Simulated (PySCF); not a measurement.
# CH₇BGaN: NMR shifts and electronic excitations at several levels of theory

How much do the NMR shifts and electronic excitations of CH₇BGaN (`B[N](C)[GaH2]`) depend on the level of theory, and what does each level cost?

Programs: PySCF 2.14.0, with density-fitted response routines of our own. Each step states its level of theory. These are calculated values for one molecule in the gas phase, unless marked as measured. Atoms are numbered from 0 throughout.

### Step 1. The starting structure

11 atoms, charge 0, multiplicity 1; geometry from: GFN2-xTB. The atoms were then displaced at random by about 0.01 Å, so the start is not that level's minimum.

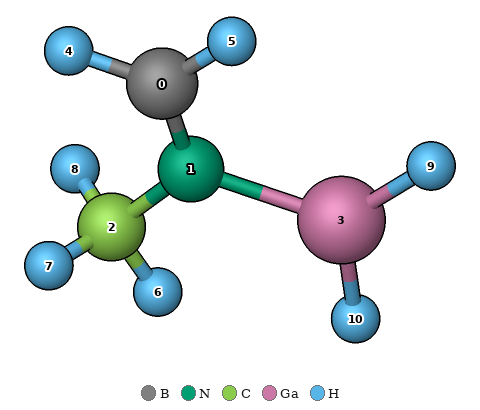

As it starts; boron grey, nitrogen teal, carbon green, gallium pink, hydrogen blue, atoms numbered.

### Step 2. Geometry optimisation at PBE0-D3(BJ)/def2-SVP

The job: settings as JSON, then the geometry in Å.

```
{"job": {"xc": "PBE0", "basis": "def2-SVP", "d3": "d3bj", "grid": 1, "shake": 0.01, "kind": "geom"}, "charge": 0, "multiplicity": 1}
B     -0.484500     0.601560     1.389530
N     -0.086650     0.077390     0.173710
C     -1.023640    -0.316820    -0.892780
Ga     1.779120    -0.190410    -0.199540
H     -1.646120     0.789830     1.602600
H      0.337400     0.911170     2.158060
H     -0.422720    -0.712820    -1.740420
H     -1.672420    -1.087210    -0.542850
H     -1.596220     0.542680    -1.209740
H      2.844610     0.176990     0.854780
H      2.009250    -0.818190    -1.609020
```

Command:

```sh
$ OMP_NUM_THREADS=1 python probes_run.py task.json out
```

One launch serves the whole session: the jobs run in the order shown.

Standard output:

```text
step   0  E = -2046.04655017  max force = 0.036840
step   1  E = -2046.05124285  max force = 0.012385
step   2  E = -2046.05182851  max force = 0.002644
step   3  E = -2046.05188592  max force = 0.001021
step   4  E = -2046.05191067  max force = 0.000718
step   5  E = -2046.05192140  max force = 0.000487
step   6  E = -2046.05192566  max force = 0.000173
optimisation converged
```

Wall time 39 s (1 thread of Intel Xeon Platinum 8259CL at 2.50GHz, shared host); peak memory 0.45 GiB.

The steps of the relaxation:

```tsv
step	energy from step 0 (eV)	largest force component (eV/Å)
0	0.0000	1.8944
1	-0.1277	0.6369
2	-0.1436	0.1360
3	-0.1452	0.0525
4	-0.1459	0.0369
5	-0.1462	0.0250
6	-0.1463	0.0089
```

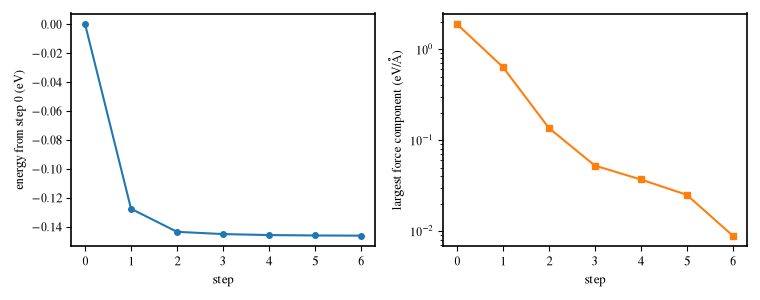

Energy and force, step by step.

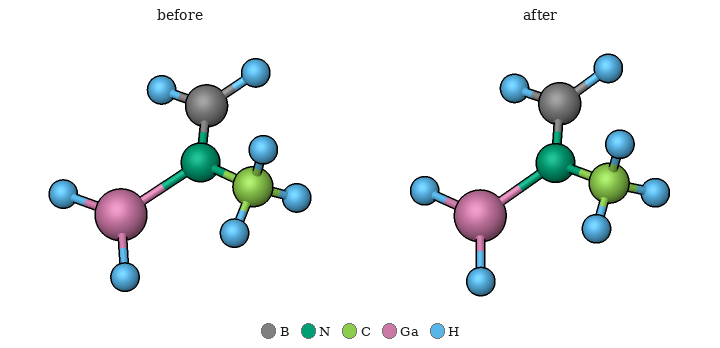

Before and after, at one scale.

Distances of close pairs at the start and the end, largest changes first:

```tsv
bond	before (Å)	after (Å)	change (Å)
N1–Ga3	1.921	1.865	-0.057
B0–H5	1.167	1.212	+0.045
C2–H7	1.066	1.102	+0.036
B0–N1	1.382	1.405	+0.022
C2–H8	1.080	1.102	+0.021
B0–H4	1.196	1.215	+0.019
N1–C2	1.473	1.458	-0.016
Ga3–H9	1.543	1.558	+0.014
```

The end geometry stands in the next job.

```tsv
at the end point	value
rotational constants (GHz, main isotopes)	9.089, 3.124, 2.359
dipole moment (D)	1.66
```

### Step 3. Nuclear shieldings: PBE0/6-31G*

The job: settings as JSON, then the geometry in Å.

```
{"job": {"kind": "nmr", "xc": "PBE0", "basis": "6-31G*", "pop": true}, "charge": 0, "multiplicity": 1}
B     -0.431316     0.661490     1.325096
N     -0.040504     0.062304     0.116387
C     -1.029093    -0.278086    -0.899182
Ga     1.767801    -0.302269    -0.156350
H     -1.602517     0.907406     1.532486
H      0.411939     0.929179     2.153739
H     -0.550972    -0.674738    -1.808161
H     -1.733192    -1.043515    -0.534605
H     -1.621192     0.603545    -1.191848
H      2.766596     0.104951     0.967228
H      2.098242    -0.995094    -1.523942
```

Level: GIAO PBE0/6-31G* NMR shielding, non-relativistic, gas phase.

Standard output:

```text
coarse grid: 40200 points
cycle   1  E = -2046.0456216628  dE = -4.051e-01  |g| = 5.475e-01  |ddm| = 2.930e+00
cycle   2  E = -2045.9834473651  dE =  6.217e-02  |g| = 8.083e-01  |ddm| = 1.044e+00
cycle   3  E = -2046.0933029394  dE = -1.099e-01  |g| = 1.153e-01  |ddm| = 6.777e-01
cycle   4  E = -2046.0960839367  dE = -2.781e-03  |g| = 3.187e-02  |ddm| = 1.033e-01
cycle   5  E = -2046.0962560006  dE = -1.721e-04  |g| = 4.227e-03  |ddm| = 2.204e-02
cycle   6  E = -2046.0962601273  dE = -4.127e-06  |g| = 1.176e-03  |ddm| = 5.134e-03
final grid: 84304 points
cycle   7  E = -2046.0962792637  dE = -4.649e-08  |g| = 1.197e-03  |ddm| = 2.609e-03
cycle   8  E = -2046.0962791712  dE =  9.250e-08  |g| = 1.365e-03  |ddm| = 2.559e-03
cycle   9  E = -2046.0962796315  dE = -4.604e-07  |g| = 3.115e-04  |ddm| = 1.417e-03
cycle  10  E = -2046.0962796534  dE = -2.190e-08  |g| = 1.654e-05  |ddm| = 2.210e-04
cycle  11  E = -2046.0962796535  dE = -4.775e-11  |g| = 3.641e-06  |ddm| = 1.514e-05
converged SCF energy = -2046.0962796535

GIAO shielding tensors (ppm)
atom      isotropic    diamagn.    paramagn.     s11        s22        s33       span
  0 B       68.129     198.286    -130.157     40.754     48.388    115.246     74.493
  1 N       89.780     305.643    -215.863    -71.634     85.433    255.542    327.176
  2 C      152.881     244.900     -92.019    129.926    138.001    190.716     60.790
  3 Ga    1497.331    2642.417   -1145.086   1435.866   1456.643   1599.483    163.617
  4 H       26.155      30.249      -4.093     24.276     26.237     27.953      3.676
  5 H       26.258      30.713      -4.455     23.994     25.267     29.513      5.520
  6 H       28.768      29.533      -0.764     24.113     28.945     33.247      9.134
  7 H       28.683      28.680       0.003     25.013     26.925     34.111      9.098
  8 H       28.690      28.727      -0.036     25.036     27.117     33.918      8.882
  9 H       25.651      28.498      -2.847     19.889     20.364     36.698     16.809
 10 H       25.556      28.471      -2.916     20.113     20.713     35.841     15.728
```

Run time: 11 s. Hardware: 1 thread of Intel Xeon Platinum 8259CL at 2.50GHz, shared host; peak memory 0.49 GiB.

The references, computed at this level on geometries of the same kind, shield at (ppm): ¹H TMS 31.96, ¹³C TMS 194.1, ¹⁵N NH3 259.4, ¹¹B BF3·OEt2 112.3, ⁷¹Ga GaH4- 1880. Their shielding less the atom's gives the shift. The references are single molecules in the gas phase, so shifts against H2O, NH3, PH3, H3PO4 or CFCl3 are not on the usual liquid scales and can be off by tens of ppm. Shifts against hydride references such as AlH4− lie on their own scale. Atoms listed in one row are averaged.

```tsv
atoms	environment	σ (ppm)	δ (ppm)
C2	methyl carbon bonded to N	152.9	41.3
H9, H10	hydrogen on a Ga bonded to N	25.60	6.36
H4, H5	hydrogen on a boron bonded to N	26.21	5.76
H6, H7, H8	hydrogen on a methyl carbon bonded to N	28.71	3.25
B0	boron bonded to N, 2 H	68.1	44.1
N1	nitrogen bonded to C, B, Ga	89.8	169.6
Ga3	Ga bonded to N, 2 H	1497	383
```

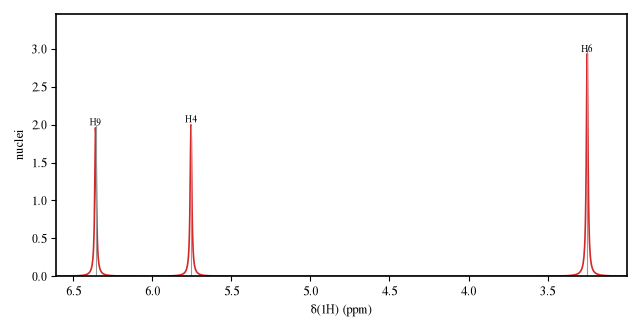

¹H lines at the computed shifts, without couplings. Lines are broadened to a width of 0.01 ppm (Lorentzian).

The run also stored atomic charges by several schemes (e):

```tsv
atoms	Mulliken	IAO	Hirshfeld	ESP fit
B0	0.14	0.00	0.08	0.03
N1	-0.44	-0.44	-0.21	0.04
C2	-0.37	-0.29	-0.05	-0.50
Ga3	0.06	0.56	0.41	0.43
```

IAO charges:

```tsv
atom	value (e)
B0	0.00
N1	-0.44
C2	-0.29
Ga3	0.56
H4	-0.01
H5	-0.01
H6	0.14
H7	0.14
H8	0.14
H9	-0.11
H10	-0.13
```

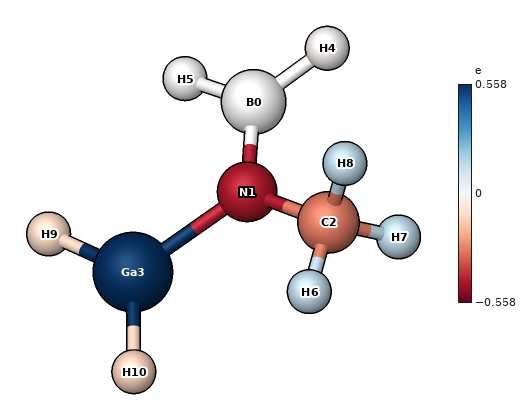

IAO charges, as colours on the atoms.

Mayer bond orders: B0–N1 1.30, N1–C2 0.93, N1–Ga3 1.07.

### Step 4. Shielding tensors: PBE0/def2-SVP

Settings changed since step 3:

```diff
@@ -1,2 +1,2 @@
-{"job": {"kind": "nmr", "xc": "PBE0", "basis": "6-31G*", "pop": true}, "charge": 0, "multiplicity": 1}
+{"job": {"kind": "nmr", "xc": "PBE0", "basis": "def2-SVP", "pop": true}, "charge": 0, "multiplicity": 1}
 B     -0.431316     0.661490     1.325096
```

With the program's defaults for keys left out, this is: GIAO PBE0/def2-SVP NMR shielding, non-relativistic, gas phase.

Standard output:

```text
coarse grid: 40200 points
cycle   1  E = -2045.9972486809  dE = -4.360e-01  |g| = 5.249e-01  |ddm| = 3.181e+00
cycle   2  E = -2045.9460840544  dE =  5.116e-02  |g| = 7.496e-01  |ddm| = 9.638e-01
cycle   3  E = -2046.0425318646  dE = -9.645e-02  |g| = 1.124e-01  |ddm| = 6.091e-01
cycle   4  E = -2046.0452160590  dE = -2.684e-03  |g| = 3.261e-02  |ddm| = 1.045e-01
cycle   5  E = -2046.0454023342  dE = -1.863e-04  |g| = 3.666e-03  |ddm| = 2.361e-02
cycle   6  E = -2046.0454055954  dE = -3.261e-06  |g| = 9.943e-04  |ddm| = 4.972e-03
final grid: 84304 points
cycle   7  E = -2046.0454302907  dE = -7.393e-08  |g| = 9.325e-04  |ddm| = 2.412e-03
cycle   8  E = -2046.0454302985  dE = -7.838e-09  |g| = 9.383e-04  |ddm| = 2.121e-03
cycle   9  E = -2046.0454305418  dE = -2.433e-07  |g| = 2.012e-04  |ddm| = 1.079e-03
cycle  10  E = -2046.0454305510  dE = -9.145e-09  |g| = 9.453e-06  |ddm| = 1.486e-04
cycle  11  E = -2046.0454305510  dE =  2.274e-12  |g| = 2.704e-06  |ddm| = 9.869e-06
converged SCF energy = -2046.0454305510

GIAO shielding tensors (ppm)
atom      isotropic    diamagn.    paramagn.     s11        s22        s33       span
  0 B       64.704     199.709    -135.005     34.770     43.712    115.629     80.859
  1 N       87.873     308.105    -220.233    -76.383     79.273    260.729    337.112
  2 C      153.311     242.073     -88.762    129.403    139.159    191.369     61.966
  3 Ga    1411.627    2638.879   -1227.252   1293.736   1396.060   1545.085    251.349
  4 H       25.600      30.699      -5.098     23.633     25.803     27.366      3.733
  5 H       25.847      31.181      -5.334     23.430     24.864     29.246      5.816
  6 H       28.248      29.566      -1.318     23.624     28.330     32.790      9.166
  7 H       28.153      28.674      -0.521     24.452     26.149     33.858      9.406
  8 H       28.151      28.721      -0.569     24.475     26.297     33.682      9.207
  9 H       25.610      28.507      -2.897     20.297     20.390     36.144     15.847
 10 H       25.461      28.478      -3.017     20.463     20.627     35.293     14.829
```

Wall time 13 s (1 thread of Intel Xeon Platinum 8259CL at 2.50GHz, shared host); peak memory 0.57 GiB.

Key values: δ C2 40.4, B0 46.0, N1 182.0, Ga3 408, H9 5.81, H4 5.62 ppm (means over like atoms).

### Step 5. Nuclear shieldings: PBE0/def2-TZVP

Settings changed since step 4:

```diff
@@ -1,2 +1,2 @@
-{"job": {"kind": "nmr", "xc": "PBE0", "basis": "def2-SVP", "pop": true}, "charge": 0, "multiplicity": 1}
+{"job": {"kind": "nmr", "xc": "PBE0", "basis": "def2-TZVP", "pop": true}, "charge": 0, "multiplicity": 1}
 B     -0.431316     0.661490     1.325096
```

Method: GIAO PBE0/def2-TZVP NMR shielding, non-relativistic, gas phase.

Standard output:

```text
coarse grid: 40200 points
cycle   1  E = -2046.3536865514  dE = -3.954e-01  |g| = 7.736e-01  |ddm| = 2.343e+00
cycle   2  E = -2046.2670347047  dE =  8.665e-02  |g| = 1.118e+00  |ddm| = 9.856e-01
cycle   3  E = -2046.4201484798  dE = -1.531e-01  |g| = 1.373e-01  |ddm| = 6.338e-01
cycle   4  E = -2046.4237805905  dE = -3.632e-03  |g| = 4.532e-02  |ddm| = 9.712e-02
cycle   5  E = -2046.4241585834  dE = -3.780e-04  |g| = 5.082e-03  |ddm| = 2.773e-02
cycle   6  E = -2046.4241643746  dE = -5.791e-06  |g| = 9.624e-04  |ddm| = 4.694e-03
final grid: 84304 points
cycle   7  E = -2046.4241725551  dE = -7.170e-08  |g| = 9.613e-04  |ddm| = 2.388e-03
cycle   8  E = -2046.4241724491  dE =  1.059e-07  |g| = 1.209e-03  |ddm| = 1.648e-03
cycle   9  E = -2046.4241727840  dE = -3.349e-07  |g| = 2.680e-04  |ddm| = 9.118e-04
cycle  10  E = -2046.4241727991  dE = -1.509e-08  |g| = 2.955e-05  |ddm| = 1.450e-04
cycle  11  E = -2046.4241727992  dE = -1.473e-10  |g| = 4.604e-06  |ddm| = 2.014e-05
converged SCF energy = -2046.4241727992

GIAO shielding tensors (ppm)
atom      isotropic    diamagn.    paramagn.     s11        s22        s33       span
  0 B       56.019     201.061    -145.042     23.546     34.939    109.571     86.025
  1 N       72.626     292.443    -219.817   -101.780     63.858    255.800    357.580
  2 C      144.898     243.328     -98.430    120.272    128.832    185.590     65.319
  3 Ga    1307.531    2643.340   -1335.808   1196.780   1307.038   1418.777    221.997
  4 H       25.697      30.539      -4.843     23.607     25.895     27.588      3.980
  5 H       25.966      30.925      -4.959     23.601     25.106     29.193      5.592
  6 H       28.240      29.400      -1.161     23.782     28.322     32.616      8.834
  7 H       28.201      28.702      -0.501     24.711     26.265     33.628      8.916
  8 H       28.190      28.721      -0.531     24.736     26.421     33.414      8.678
  9 H       25.675      28.384      -2.709     20.555     20.567     35.902     15.347
 10 H       25.517      28.405      -2.889     20.634     20.773     35.143     14.510
```

It took 26 s on 1 thread of Intel Xeon Platinum 8259CL at 2.50GHz, shared host; peak memory 0.98 GiB.

In short: δ C2 41.8, B0 46.6, N1 193.3, Ga3 438, H9 5.89, H4 5.65 ppm (means over like atoms).

### Step 6. Nuclear shieldings: PBE0/cc-pVDZ

Settings changed since step 5:

```diff
@@ -1,2 +1,2 @@
-{"job": {"kind": "nmr", "xc": "PBE0", "basis": "def2-TZVP", "pop": true}, "charge": 0, "multiplicity": 1}
+{"job": {"kind": "nmr", "xc": "PBE0", "basis": "cc-pVDZ", "pop": true}, "charge": 0, "multiplicity": 1}
 B     -0.431316     0.661490     1.325096
```

With the program's defaults for keys left out, this is: GIAO PBE0/cc-pVDZ NMR shielding, non-relativistic, gas phase.

Standard output:

```text
coarse grid: 40200 points
cycle   1  E = -2046.3138885024  dE = -3.776e-01  |g| = 3.591e-01  |ddm| = 6.024e+00
cycle   2  E = -2046.2772912700  dE =  3.660e-02  |g| = 5.353e-01  |ddm| = 1.877e+00
cycle   3  E = -2046.3477703633  dE = -7.048e-02  |g| = 9.560e-02  |ddm| = 1.004e+00
cycle   4  E = -2046.3498484394  dE = -2.078e-03  |g| = 2.069e-02  |ddm| = 1.869e-01
cycle   5  E = -2046.3499645593  dE = -1.161e-04  |g| = 3.833e-03  |ddm| = 5.712e-02
cycle   6  E = -2046.3499685868  dE = -4.027e-06  |g| = 6.983e-04  |ddm| = 8.357e-03
final grid: 84304 points
cycle   7  E = -2046.3499834167  dE = -3.057e-08  |g| = 6.448e-04  |ddm| = 2.920e-03
cycle   8  E = -2046.3499834025  dE =  1.414e-08  |g| = 6.894e-04  |ddm| = 2.338e-03
cycle   9  E = -2046.3499835174  dE = -1.149e-07  |g| = 4.693e-05  |ddm| = 1.165e-03
cycle  10  E = -2046.3499835179  dE = -4.975e-10  |g| = 1.272e-05  |ddm| = 1.131e-04
converged SCF energy = -2046.3499835179

GIAO shielding tensors (ppm)
atom      isotropic    diamagn.    paramagn.     s11        s22        s33       span
  0 B       67.135     201.965    -134.830     38.197     46.734    116.475     78.278
  1 N       84.744     298.241    -213.497    -80.631     76.128    258.734    339.365
  2 C      155.042     243.334     -88.292    130.187    140.605    194.334     64.147
  3 Ga    1496.409    2639.659   -1143.250   1391.090   1512.355   1585.782    194.691
  4 H       25.526      31.085      -5.559     23.647     25.708     27.225      3.578
  5 H       25.747      31.428      -5.681     23.466     24.762     29.013      5.548
  6 H       28.041      29.497      -1.456     23.471     28.085     32.567      9.097
  7 H       28.000      28.652      -0.652     24.367     26.057     33.576      9.209
  8 H       27.999      28.712      -0.713     24.401     26.221     33.375      8.974
  9 H       25.481      28.500      -3.019     20.101     20.264     36.078     15.976
 10 H       25.320      28.494      -3.174     20.223     20.461     35.276     15.053
```

Run time: 13 s. Hardware: 1 thread of Intel Xeon Platinum 8259CL at 2.50GHz, shared host; peak memory 0.61 GiB.

Key values: δ C2 41.7, B0 46.7, N1 188.4, Ga3 396, H9 5.89, H4 5.65 ppm (means over like atoms).

### Step 7. NMR shieldings: PBE0/cc-pVTZ

Settings changed since step 6:

```diff
@@ -1,2 +1,2 @@
-{"job": {"kind": "nmr", "xc": "PBE0", "basis": "cc-pVDZ", "pop": true}, "charge": 0, "multiplicity": 1}
+{"job": {"kind": "nmr", "xc": "PBE0", "basis": "cc-pVTZ", "pop": true}, "charge": 0, "multiplicity": 1}
 B     -0.431316     0.661490     1.325096
```

With the program's defaults for keys left out, this is: GIAO PBE0/cc-pVTZ NMR shielding, non-relativistic, gas phase.

Standard output:

```text
coarse grid: 40200 points
cycle   1  E = -2046.4052494345  dE = -3.990e-01  |g| = 5.352e-01  |ddm| = 8.321e+00
cycle   2  E = -2046.3491028376  dE =  5.615e-02  |g| = 7.434e-01  |ddm| = 5.623e+00
cycle   3  E = -2046.4539348678  dE = -1.048e-01  |g| = 1.453e-01  |ddm| = 3.442e+00
cycle   4  E = -2046.4581686273  dE = -4.234e-03  |g| = 3.097e-02  |ddm| = 4.150e-01
cycle   5  E = -2046.4583407996  dE = -1.722e-04  |g| = 4.470e-03  |ddm| = 1.297e-01
cycle   6  E = -2046.4583457353  dE = -4.936e-06  |g| = 7.549e-04  |ddm| = 1.279e-02
final grid: 84304 points
cycle   7  E = -2046.4583359951  dE = -9.280e-08  |g| = 6.139e-04  |ddm| = 4.660e-03
cycle   8  E = -2046.4583359921  dE =  2.981e-09  |g| = 6.507e-04  |ddm| = 2.743e-03
cycle   9  E = -2046.4583360899  dE = -9.783e-08  |g| = 1.329e-04  |ddm| = 1.528e-03
cycle  10  E = -2046.4583360933  dE = -3.349e-09  |g| = 2.771e-05  |ddm| = 2.548e-04
cycle  11  E = -2046.4583360935  dE = -1.828e-10  |g| = 3.518e-06  |ddm| = 8.335e-05
converged SCF energy = -2046.4583360935

GIAO shielding tensors (ppm)
atom      isotropic    diamagn.    paramagn.     s11        s22        s33       span
  0 B       56.674     199.491    -142.817     24.293     35.850    109.878     85.585
  1 N       74.545     291.357    -216.812    -98.875     65.013    257.497    356.371
  2 C      145.614     240.123     -94.509    121.072    129.632    186.140     65.068
  3 Ga    1385.278    2638.887   -1253.609   1285.332   1384.272   1486.230    200.898
  4 H       25.658      30.222      -4.565     23.545     25.837     27.590      4.045
  5 H       25.902      30.774      -4.872     23.519     25.025     29.160      5.641
  6 H       28.006      29.095      -1.089     23.498     28.105     32.414      8.916
  7 H       27.990      28.435      -0.444     24.465     26.031     33.476      9.012
  8 H       27.977      28.469      -0.492     24.481     26.192     33.258      8.778
  9 H       25.601      28.353      -2.753     20.452     20.493     35.856     15.404
 10 H       25.455      28.325      -2.870     20.546     20.702     35.116     14.570
```

Run time: 37 s. Hardware: 1 thread of Intel Xeon Platinum 8259CL at 2.50GHz, shared host; peak memory 1 GiB.

Key values: δ C2 41.7, B0 46.1, N1 192.2, Ga3 416, H9 5.76, H4 5.51 ppm (means over like atoms).

### Step 8. NMR shieldings: PBE0/aug-cc-pVDZ

Settings changed since step 7:

```diff
@@ -1,2 +1,2 @@
-{"job": {"kind": "nmr", "xc": "PBE0", "basis": "cc-pVTZ", "pop": true}, "charge": 0, "multiplicity": 1}
+{"job": {"kind": "nmr", "xc": "PBE0", "basis": "aug-cc-pVDZ", "pop": true}, "charge": 0, "multiplicity": 1}
 B     -0.431316     0.661490     1.325096
```

Level: GIAO PBE0/aug-cc-pVDZ NMR shielding, non-relativistic, gas phase.

Standard output:

```text
coarse grid: 40200 points
cycle   1  E = -2046.3200136853  dE = -3.834e-01  |g| = 3.783e-01  |ddm| = 7.890e+00
cycle   2  E = -2046.2789855233  dE =  4.103e-02  |g| = 5.632e-01  |ddm| = 2.452e+00
cycle   3  E = -2046.3558430004  dE = -7.686e-02  |g| = 1.019e-01  |ddm| = 1.184e+00
cycle   4  E = -2046.3581609793  dE = -2.318e-03  |g| = 2.174e-02  |ddm| = 2.829e-01
cycle   5  E = -2046.3582834901  dE = -1.225e-04  |g| = 4.355e-03  |ddm| = 6.792e-02
cycle   6  E = -2046.3582887422  dE = -5.252e-06  |g| = 7.354e-04  |ddm| = 1.312e-02
final grid: 84304 points
cycle   7  E = -2046.3583029928  dE = -5.584e-08  |g| = 6.511e-04  |ddm| = 7.952e-03
cycle   8  E = -2046.3583029784  dE =  1.436e-08  |g| = 7.031e-04  |ddm| = 3.179e-03
cycle   9  E = -2046.3583030908  dE = -1.124e-07  |g| = 9.985e-05  |ddm| = 1.374e-03
cycle  10  E = -2046.3583030929  dE = -2.105e-09  |g| = 2.475e-05  |ddm| = 2.373e-04
cycle  11  E = -2046.3583030930  dE = -1.419e-10  |g| = 2.531e-06  |ddm| = 5.720e-05
converged SCF energy = -2046.3583030930

GIAO shielding tensors (ppm)
atom      isotropic    diamagn.    paramagn.     s11        s22        s33       span
  0 B       64.198     240.802    -176.604     32.849     44.048    115.696     82.847
  1 N       87.614     293.103    -205.489    -77.309     79.072    261.078    338.387
  2 C      154.998     206.637     -51.638    130.075    140.070    194.851     64.776
  3 Ga    1475.602    2637.186   -1161.584   1375.881   1488.023   1562.902    187.020
  4 H       25.549      30.519      -4.970     23.537     25.896     27.213      3.677
  5 H       25.814      30.819      -5.005     23.535     25.030     28.876      5.341
  6 H       28.018      31.050      -3.032     23.499     28.080     32.475      8.977
  7 H       28.012      27.977       0.035     24.492     26.089     33.456      8.964
  8 H       28.009      28.380      -0.370     24.527     26.254     33.247      8.720
  9 H       25.469      26.331      -0.862     20.259     20.314     35.834     15.575
 10 H       25.316      26.740      -1.424     20.399     20.470     35.079     14.681
```

Run time: 23 s. Hardware: 1 thread of Intel Xeon Platinum 8259CL at 2.50GHz, shared host; peak memory 0.86 GiB.

This run: δ C2 40.1, B0 46.0, N1 182.2, Ga3 399, H9 6.00, H4 5.71 ppm (means over like atoms).

(Continued in part 2 of 2.)
